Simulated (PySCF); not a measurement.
# C₃H₇Cl₂In (InCl2(iPr)): what the fields show

Input

```
{"job": {"kind": "uv", "xc": "wB97X-D", "basis": "def2-SVPD", "ip": true, "nstates": 10}, "charge": 0, "multiplicity": 1}
In     1.345817     1.353734    -0.072700
Cl     3.647553     1.708945     0.227791
Cl     0.168152     3.360996    -0.430048
C      0.215850    -0.497275    -0.028997
C     -0.725686    -0.529376    -1.224312
C     -0.509988    -0.599969     1.305980
H      0.970811    -1.294768    -0.112071
H     -0.188767    -0.496872    -2.184955
H     -1.432988     0.315337    -1.209215
H     -1.323930    -1.457809    -1.212582
H     -1.093229    -1.537154     1.349028
H      0.179974    -0.605939     2.164077
H     -1.222930     0.228029     1.450203
```

Launched as:

```sh
OMP_NUM_THREADS=1 python probes_run.py task.json out
```

Geometry: PBE0-D3(BJ)/def2-SVP; core potentials replace the inner electrons of In.

Computed with PySCF, wB97X-D/def2-SVPD, SCF density, gas phase, scalar-relativistic core potentials on the heavy atoms.

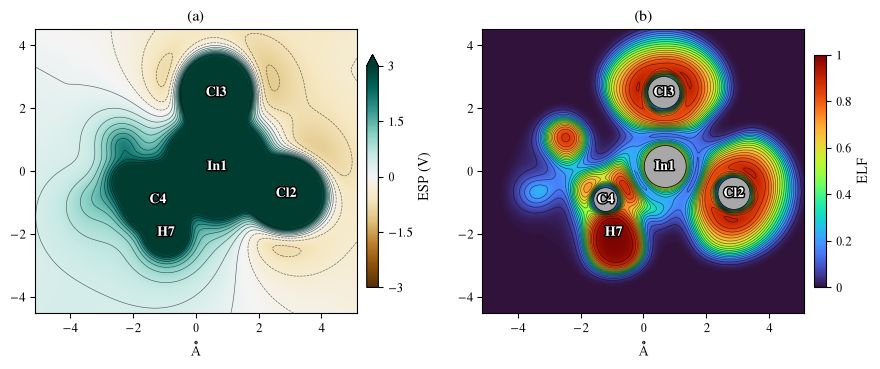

Figure 1. (a) electrostatic potential; (b) ELF on the plane of atoms Cl2, In1 and Cl3. Grey discs cover the atomic cores in the ELF map.

**Describe what can be read from this map.**

The section cuts through In, Cl, C and H sites.
C–In (2.17 Å): the ELF peaks at about 0.85 in the valence shell of C, 0.7 Å from its nucleus, and drops to about 0.20 between the two atoms.
In–Cl (2.35 Å): the ELF peaks at about 0.85 in the valence shell of Cl, 0.9 Å from its nucleus, and drops to about 0.15 between the two atoms.
C–H (1.10 Å): the ELF climbs to about 1 towards the hydrogen, as it does in any bond to H: an ordinary covalent bond to hydrogen.
The ELF also peaks beside Cl2 and Cl3, away from the bonds: lone-pair regions.
In this plane, outside the dense part of the molecule, the potential is most negative (−1.0 V) near Cl3.

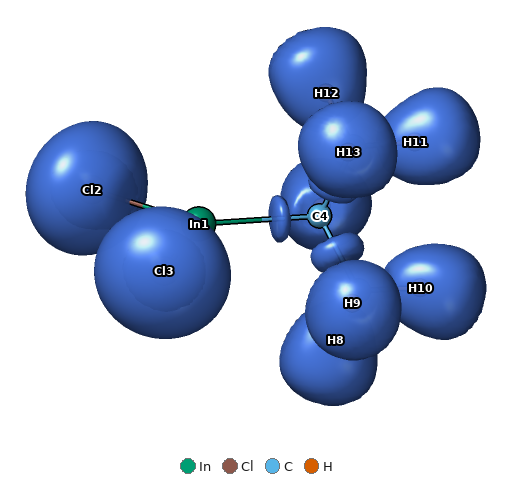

Figure 2. Isosurface of the ELF at 0.8 (blue), seen across its widest extent. Only the valence region is drawn (cores and ρ < 0.01 e/Å³ removed).

**What do the ELF domains correspond to?**

At this value the surface marks out two regions between bonded C–C atoms (shared pairs), seven regions around hydrogen nuclei, one lobe of the valence shell of C pointing towards In (polar bonds) and two regions wrapped around Cl (the valence shell of each).


C–C (1.52 Å): the ELF peaks at about 0.95 between the atoms (localised, covalent bonding).

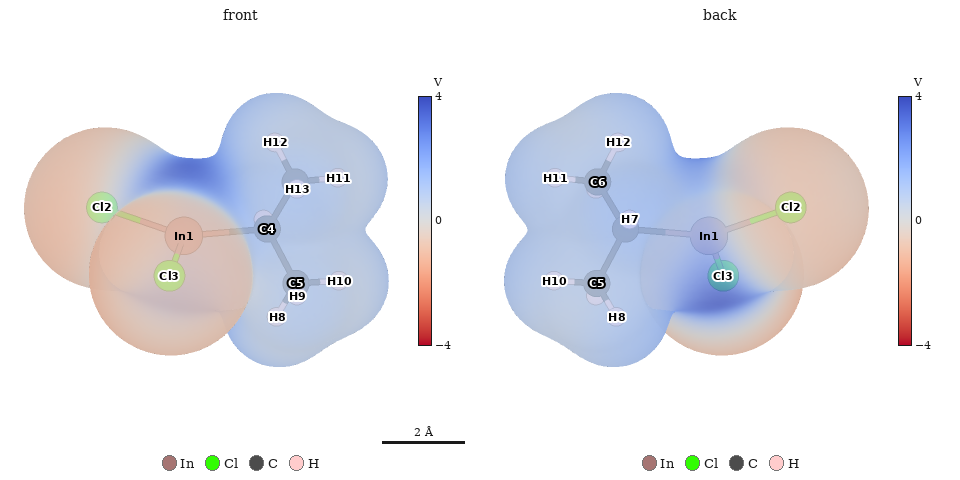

Figure 3. The molecular electrostatic potential painted on the density surface at 0.002 e/bohr³, seen from the front and from behind; the colour scale runs from red (negative) to blue (positive).

**Describe the electrostatic potential map.**

The most negative region (about −1.0 V) lies over Cl3, the most positive (about +3.3 V) over In1.

**What dipole moment does the calculation give?**

Its dipole moment is 4.56 D.

Cost: the TDDFT wB97X-D/def2-SVPD run behind this (13 atoms in its input) took 5.9 min of wall time on one thread of Arm Neoverse N1, with a peak memory of 1.1 GiB. The host was shared, so the time is rough.
